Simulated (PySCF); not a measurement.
C₄H₆F₃O₂P

```yaml
atoms:
  - { symbol: O, position_ang: [-1.3678, -2.1120, -0.2849] }
  - { symbol: P, position_ang: [-0.8506, -0.7462, -0.0357] }
  - { symbol: O, position_ang: [-1.0512, -0.1631, 1.4675] }
  - { symbol: C, position_ang: [0.8646, -0.3878, -0.3464] }
  - { symbol: C, position_ang: [1.5138, 0.8535, 0.2138] }
  - { symbol: C, position_ang: [1.8696, -0.4791, 0.7744] }
  - { symbol: C, position_ang: [-1.7768, 0.5316, -1.0544] }
  - { symbol: F, position_ang: [-1.4851, 0.3849, -2.3490] }
  - { symbol: F, position_ang: [-1.4505, 1.7782, -0.7021] }
  - { symbol: F, position_ang: [-3.0920, 0.3924, -0.9019] }
  - { symbol: H, position_ang: [-1.8260, -0.5607, 1.8877] }
  - { symbol: H, position_ang: [1.1747, -0.7279, -1.3395] }
  - { symbol: H, position_ang: [0.8949, 1.5160, 0.8233] }
  - { symbol: H, position_ang: [2.2297, 1.3634, -0.4353] }
  - { symbol: H, position_ang: [2.8382, -0.9186, 0.5254] }
  - { symbol: H, position_ang: [1.4933, -0.7282, 1.7694] }
```

Geometry: PBE0-D3(BJ)/def2-SVP.

Computed with PBE0/pcSseg-1, SCF density, gas phase, non-relativistic (PySCF).

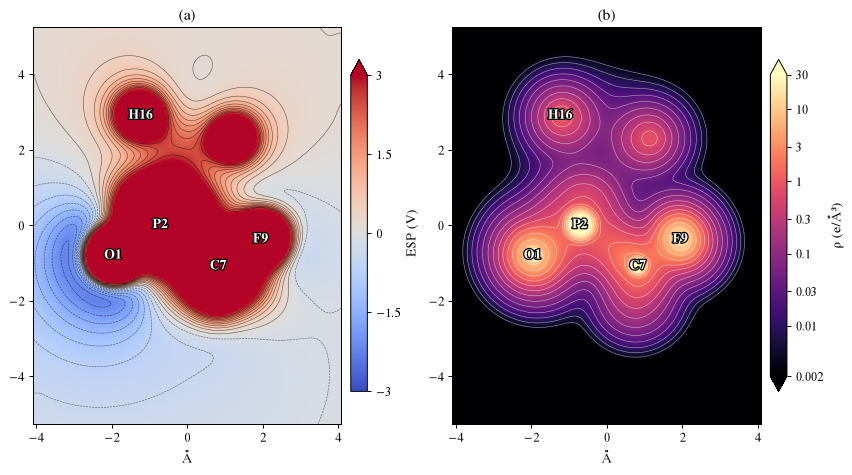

Figure 1. (a) molecular electrostatic potential; (b) total electron density on the plane of atoms O1, P2 and C7.

**What does the map show?**

The section cuts through O, P, C, F and H sites.
C–F (1.34 Å): ρ at the midpoint is about 2.4 e/Å³.
P–O (1.48 Å): the density is about 1.8 e/Å³ at the midpoint.
C–P (1.88 Å): the density is about 1.2 e/Å³ at the midpoint.
In this plane, outside the dense part of the molecule, the potential is most negative (−2.2 V) near O1.

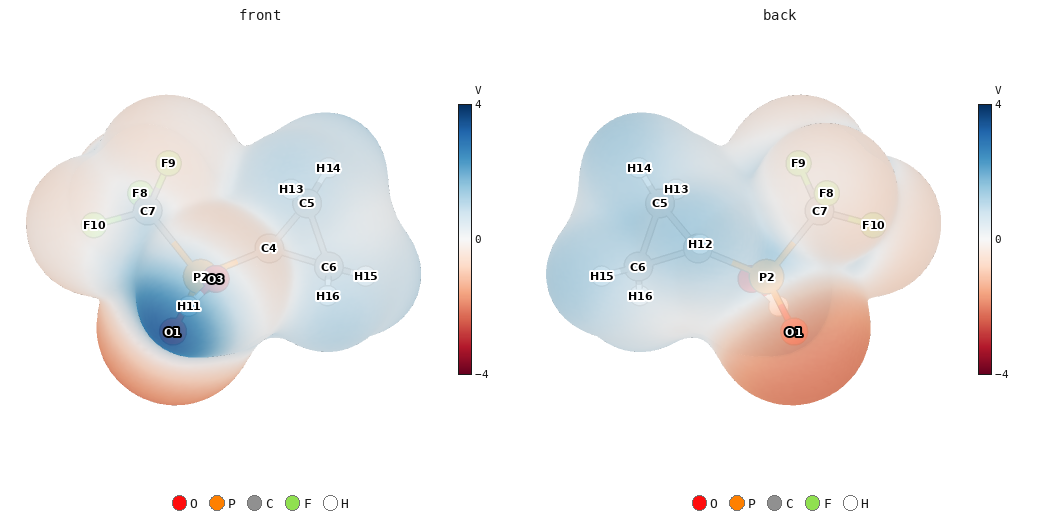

Figure 2. The molecular electrostatic potential painted on the density surface at 0.002 e/bohr³, seen from the front and from behind; the colour scale runs from red (negative) to blue (positive).

**Where is the surface potential most negative and most positive?**

The most negative region (about −1.9 V) lies over O1, the most positive (about +3.0 V) over H11. O1 is a likely acceptor of a hydrogen bond.

Timing: the PBE0/pcSseg-1 NMR shielding run behind this (16 atoms in its input) took 45 s of wall time on one thread of Arm Neoverse V1, with a peak memory of 0.95 GiB. The host was shared with other jobs.
